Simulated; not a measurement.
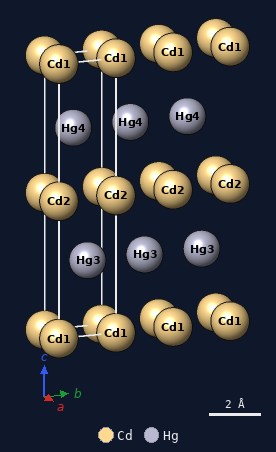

Starting structure of solid CdHg (a generated structure, set up in P6_3/mmc). Style: spheres-only. Shown: the cell of the calculation, repeated 1 × 3 × 1 with one cell outlined, slightly off an axis.

Case: cell and atoms relaxed tightly for response.

The calculation used DFT LDA, scalar-relativistic, plane waves, PAW.

Input file:
```yaml
crystal:
  lattice:
    - [2.9755198115, 0.0, 0.0]
    - [-1.4877599057, 2.5768757463, 0.0]
    - [0.0, 0.0, 10.8968496197]
  atoms:
    - { symbol: Cd, position: [0.0, 0.0, 0.0] }
    - { symbol: Cd, position: [0.0, 0.0, 0.5] }
    - { symbol: Hg, position: [0.3333333333, 0.6666666667, 0.25] }
    - { symbol: Hg, position: [0.6666666667, 0.3333333333, 0.75] }
basis:
  ecutwfc: 420
kpoints:
  mp_grid: { grid: [18, 18, 4] }
hamiltonian:
  xc: lda
scf:
  occupations: { method: fermi_dirac, width: 0.15 }
output:
  forces: true
  stress: true
  eigenvalues: true
relax:
  adjacent_minimum: "off"
  f_tol: 0.001
  max_steps: 60
  cell: { stress_tol: 0.01 }
```

What does the optimiser find from here?

No atom moves by more than 0.005 Å relative to the cell. The volume changes by −0.1 %, with a = b 2.976 → 2.993 Å (+0.6 %), c 10.897 → 10.763 Å (−1.2 %). Some distances before and after: Cd1–Hg3 3.221 → 3.198 Å, Cd1–Cd1 2.976 → 2.993 Å, Hg3–Hg3 2.976 → 2.993 Å. The space group stays P6_3/mmc (No. 194). The energy falls by 1.4 meV per cell of the calculation in 3 accepted moves (4 points after the start). All forces vanish by symmetry, so only the cell relaxes. Pressure: 0.14 GPa at the start and −0.01 GPa at the end. At 1 point the geometry stayed and the basis and grid were re-selected for the new cell (energy shift of less than 0.05 meV per cell of the calculation at most each time). The run took roughly 50 core-seconds on a shared host.

The structure at the end:

```
CELL_PARAMETERS angstrom
2.99309 0.00000 0.00000
-1.49654 2.59209 0.00000
0.00000 0.00000 10.76328
ATOMIC_POSITIONS crystal
Cd 0.00000 0.00000 0.00000
Cd 0.00000 0.00000 0.50000
Hg 0.33333 0.66667 0.25000
Hg 0.66667 0.33333 0.75000
```

The end point in the same view:

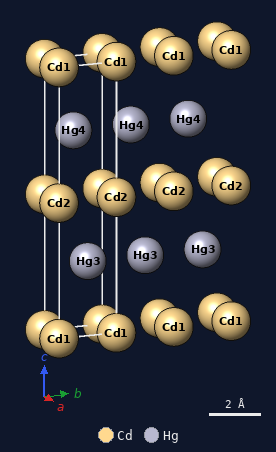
